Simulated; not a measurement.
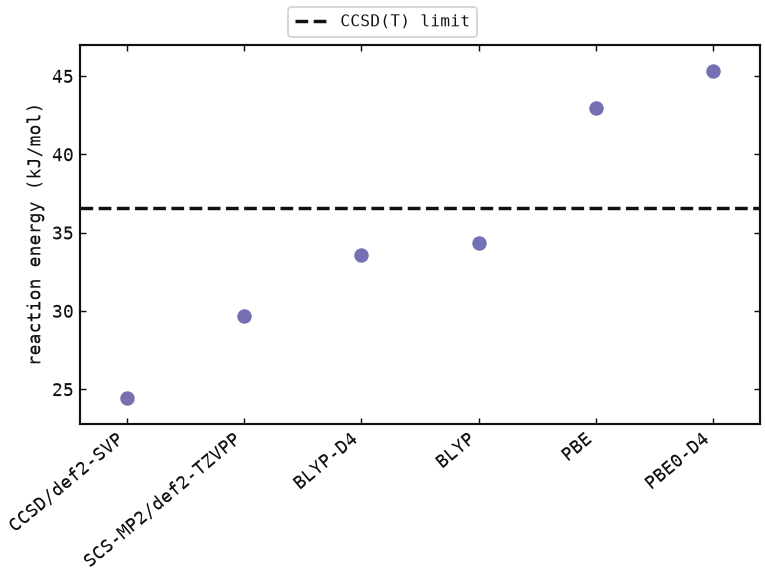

Electronic reaction energy of GaH₂S₂F ([F][Ga]([SH])[SH]) + CH₄O (CO) → CH₄FGaOS (C[O][Ga]([F])[SH]) + H₂S (S) (SMILES in brackets) at several levels (functionals in def2-TZVPP unless a basis is named), isolated molecules at PBE0-D4 triple-zeta geometries, minima by their frequencies, no zero-point or thermal terms. The line is frozen-core CCSD(T) at the basis limit (MP2 extrapolated from triple and quadruple zeta, plus CCSD(T) less MP2 in a smaller set). No dispersion term is added to BLYP and PBE. The distance of CCSD/def2-SVP and SCS-MP2/def2-TZVPP to the limit includes basis error. The limit lies 5.0 kJ/mol from CCSD(T)/def2-TZVPP, so the line itself is uncertain by a part of that.

### What range do the values span, the line included?

From 24.5 kJ/mol (CCSD/def2-SVP) to 45.3 kJ/mol (PBE0-D4).

### What do zero-point energy and temperature add?

Zero-point change −10.2 kJ/mol; at 298.15 K and 1 bar the CCSD(T) limit plus thermal terms gives an enthalpy of reaction of 28.5 and a free energy of 29.3 kJ/mol (harmonic PBE0-D4 modes, ideal gas).

Note: no scalar relativity up to krypton; outer-core shells are correlated without core-valence functions, which makes the correlated values less sure; one conformer of each flexible molecule.
